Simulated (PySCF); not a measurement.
# CF3 (trifluoromethyl radical): UHF/STO-3G

What is the energy change on altering one bond length of CF3 (trifluoromethyl radical) at UHF/STO-3G? Input form: a Python script.

The results are computed with PySCF 2.14.0.

4 further runs of the same task are left out: 4 set aside as unsound or not needed. Runs told in other sessions of the task aren't counted.

**1. The molecule**

CF3: 4 atoms, total charge 0, spin state doublet. As SMILES, `F[C](F)F`. The shape is that of a PBE0-D4/def2-TZVP optimisation.

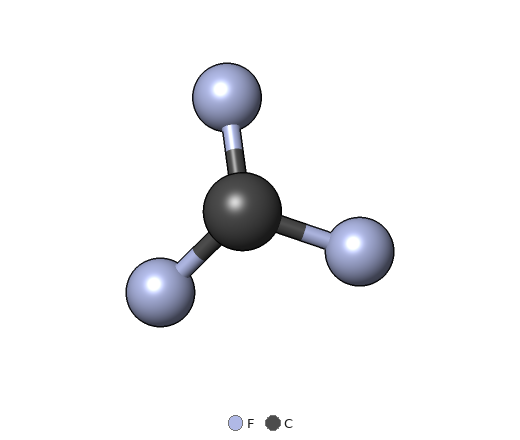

The structure, seen from a chosen angle (fluorine light blue, carbon dark grey).

**2. The energy at UHF/STO-3G**

The input, calc.py:

```python
# F[C](F)F
from pyscf import gto, scf

mol = gto.M(
    atom='''
F       -1.227500       0.024900       0.265400
C       -0.039500      -0.059500      -0.286700
F        0.658900      -1.044900       0.227300
F        0.608100       1.079500      -0.205900
''',
    basis='sto-3g',
    spin=1,
    max_memory=1860,
    verbose=4,
)

mf = scf.UHF(mol)
mf.conv_tol = 1e-10
mf.kernel()
if not mf.converged:
    mf = mf.newton().run(mf.mo_coeff, mf.mo_occ)

e_final = mf.e_tot
print('E(%s) = %.9f' % ('HF', e_final))
```

The run is started by

```bash
$ OMP_NUM_THREADS=1 python calc.py
```

What it wrote:

```text
PySCF version 2.14.0

[INPUT] num. atoms = 4
[INPUT] num. electrons = 33
[INPUT] charge = 0
[INPUT] spin (= nelec alpha-beta = 2S) = 1
[INPUT] symmetry False subgroup None
[INPUT] Mole.unit = angstrom
[INPUT] Symbol           X                Y                Z      unit          X                Y                Z       unit  Magmom
[INPUT]  1 F     -1.227500000000   0.024900000000   0.265400000000 AA   -2.319638817904   0.047054180502   0.501533313460 Bohr   0.0
[INPUT]  2 C     -0.039500000000  -0.059500000000  -0.286700000000 AA   -0.074644181920  -0.112438704412  -0.541784479913 Bohr   0.0
[INPUT]  3 F      0.658900000000  -1.044900000000   0.227300000000 AA    1.245140543476  -1.974574827558   0.429534748114 Bohr   0.0
[INPUT]  4 F      0.608100000000   1.079500000000  -0.205900000000 AA    1.149142456348   2.039959351468  -0.389094609048 Bohr   0.0

[... 68 lines left out ...]
converged SCF energy = -331.474429792174  <S^2> = 0.75441073  2S+1 = 2.0044059
E(HF) = -331.474429792
```

It took 0.46 s on 1 thread of Intel Xeon 6975P-C (Granite Rapids), shared host; peak memory 0.1 GiB.

**3. The distorted shape at the same level**

The input, input.xyz:

```xyz
4
CF3
F     -1.405656     0.037557     0.348194
C     -0.039500    -0.059500    -0.286700
F      0.658900    -1.044900     0.227300
F      0.608100     1.079500    -0.205900
```

The input, job.py:

```python
from pyscf import gto

system = gto.M(
    atom='input.xyz',
    verbose=3,
    basis='sto-3g',
    charge=0,
    max_memory=1860,
    spin=1,
)

hf = system.UHF()
hf.conv_tol = 1e-10
hf.kernel()
if not hf.converged:
    hf = hf.newton().run(hf.mo_coeff, hf.mo_occ)

energy = hf.e_tot
print('E(%s) = %.9f' % ('HF', energy))
```

The run is started by

```bash
$ OMP_NUM_THREADS=1 python job.py
```

What it wrote:

```text
converged SCF energy = -331.458678689347  <S^2> = 0.75659351  2S+1 = 2.0065827
E(HF) = -331.458678689
```

It took 0.48 s on 1 thread of Intel Xeon 6975P-C (Granite Rapids), shared host; peak memory 0.12 GiB.

**4. What came out**

At UHF/STO-3G:

```
                                                         quantity          value
                                        first shape: total energy  -331.47443 Eh
                                       first shape: dipole moment         0.34 D
                  first shape: HOMO energy (highest over α and β)       -8.63 eV
                   first shape: LUMO energy (lowest over α and β)        7.01 eV
                                                first shape: ⟨S²⟩          0.754
                                    distorted shape: total energy  -331.45868 Eh
                                   distorted shape: dipole moment         0.56 D
              distorted shape: HOMO energy (highest over α and β)       -9.06 eV
               distorted shape: LUMO energy (lowest over α and β)        6.50 eV
                                            distorted shape: ⟨S²⟩          0.757
energy change with the F1–C2 bond stretched from 1.313 to 1.510 Å       0.429 eV
```

**Reading.** With the F1–C2 bond stretched from 1.313 to 1.510 Å the energy rises by 0.43 eV (41.4 kJ/mol). The first shape isn't relaxed at this level, so the change isn't measured from a minimum. The minimal basis adds a large error of its own. Mulliken charges (first shape) run from -0.14 on F4 to +0.43 on C2; they depend strongly on the basis. Mulliken charges (distorted shape) run from -0.13 on F1 to +0.39 on C2; they depend strongly on the basis.
